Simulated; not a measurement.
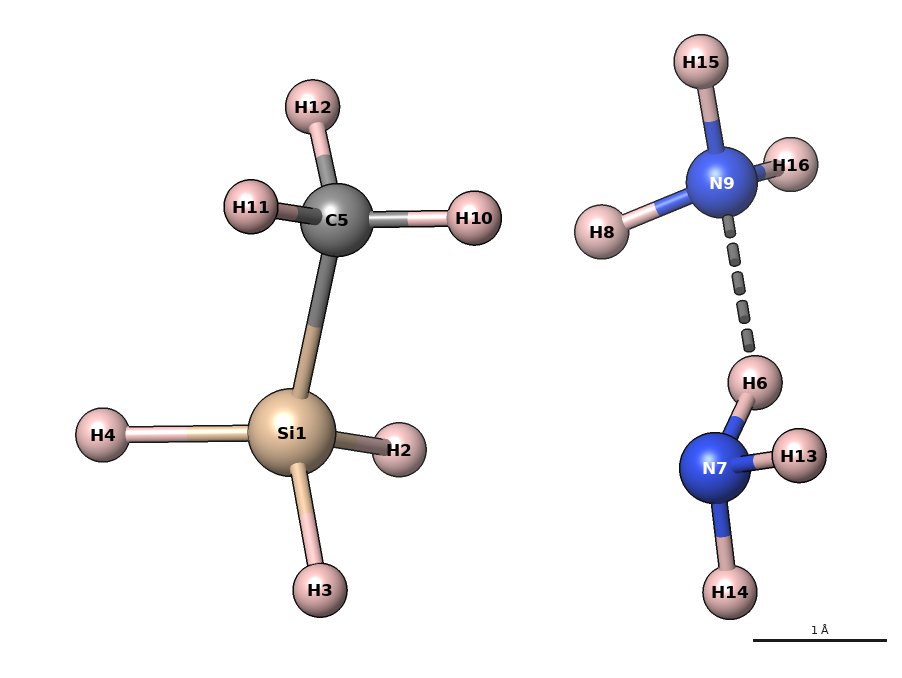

Broken lines mark hydrogen bonds. The geometry was computed by an optimisation with PBE0-D4/def2-TZVP.

Give donor, acceptor, H···A distance and D–H···A angle of each hydrogen bond.

```
   D–H···A  D–H (Å)  H···A (Å)  angle (°)            kind
N7–H6···N9     1.02       2.19        156  intermolecular
```

The PBE0-D4/def2-TZVP run behind this (16 atoms in its input) needed 60 s (wall time) on 8 threads of Arm Neoverse V1. The host was shared, so the time is rough. The program was a development build.
